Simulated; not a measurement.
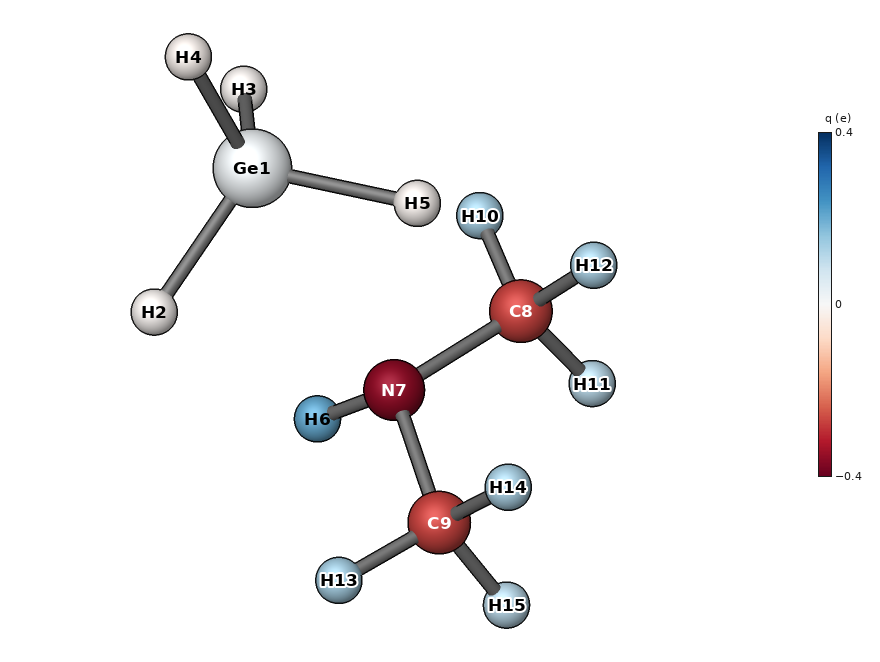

Atoms are coloured by their Mulliken charges. Computed geometry: PBE0-D4/def2-TZVP optimisation. Level of theory: RKS PBE0-D4/def2-TZVP.

List the Mulliken charges.

```tsv
atom	value (e)
Ge1	0.02
H2	−0.01
H3	−0.01
H4	−0.02
H5	−0.01
H6	0.20
N7	−0.36
C8	−0.27
C9	−0.27
H10	0.13
H11	0.11
H12	0.13
H13	0.13
H14	0.13
H15	0.11
```

Mulliken values depend strongly on the basis set and can even reverse the polarity of a bond.

Cost: a run of the PBE0-D4/def2-TZVP calculation behind this (15 atoms in its input) needed 91 s on 8 threads of Arm Neoverse V2. The host was shared, so the time is rough. The program was a development build.
